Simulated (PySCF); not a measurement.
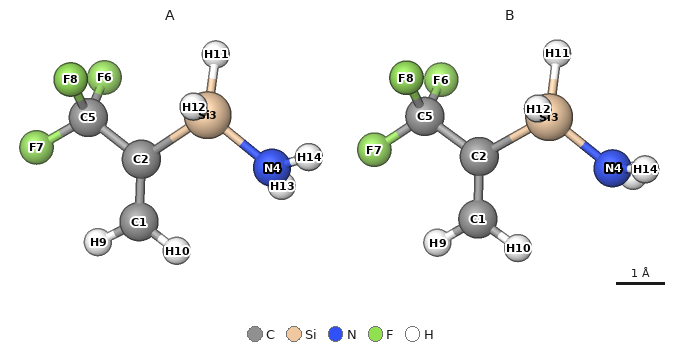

Two geometries of C3H6F3NSi, drawn at one scale. One is the start of a relaxation, the other its converged end. A ball-and-stick model, seen at a tilt.

All numbers below come from PySCF 2.14.0, density-fitted response routines, PBE0-D3(BJ)/def2-SVP geometry optimisation, gas phase. 

Question: Which one is relaxed?

Answer: Structure B is the relaxed one. The start comes from GFN2-xTB. Its atoms were then displaced at random by about 0.01 Å. H13 moves most after the best rigid fit: 0.33 Å. By element the largest moves are H 0.33 Å, F 0.12 Å, N 0.10 Å, C 0.08 Å, Si 0.05 Å. Among the contacts that change: C1–H10 1.045 → 1.094 Å, N4–H14 0.966 → 1.013 Å, Si3–H11 1.460 → 1.497 Å, Si3–N4 1.759 → 1.730 Å. Bond angles that change, for instance: Si3–C2–C5 112.9° → 118.8°, Si3–N4–H13 115.1° → 120.3°, C1–C2–Si3 126.0° → 120.9°. Among other motions, groups turn about Si3–N4 by about 20°. After 9 geometry steps the energy has fallen by 22.4 kJ/mol.

Run time: the PBE0-D3(BJ)/def2-SVP geometry optimisation behind this (14 atoms in its input) needed 2.6 min of wall time on one thread of Arm Neoverse N1, with a peak memory of 0.59 GiB. The host was shared, so the time is rough.
